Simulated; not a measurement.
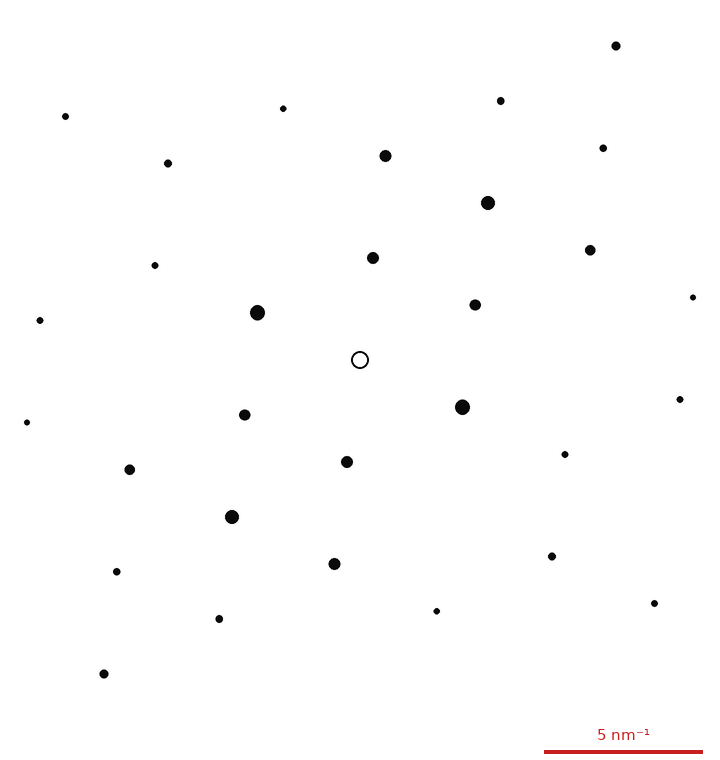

Computed electron diffraction pattern, 300 kV, single scattering only, B = 0.3 Å².

> Read the repeat vectors of the pattern off the scale bar.

The spots form an oblique net whose two shortest vectors correspond to d = 3.07 Å and 2.80 Å, 72.4° apart.

> What is the point symmetry of the pattern, intensities included?

2.

> Which crystal and zone produced it?

This cannot be fixed from one zone alone; the pattern is [311] of Ho, space group P6_3/mmc (No. 194), a = 3.67 Å, c = 11.81 Å (hexagonal axes). The net vectors are 0 1 -1 and -1 1 2. Structure: coordinates from a relaxation at fixed volume with DFT r2SCAN, scalar-relativistic, plane waves, PAW; the starting structure was generated, so it need not be a known form of this composition.

Cost: the r2SCAN fixed-volume relaxation behind this (4 atoms in its input) took 3.3 min on 4 threads (processor not recorded). The program was a development build.
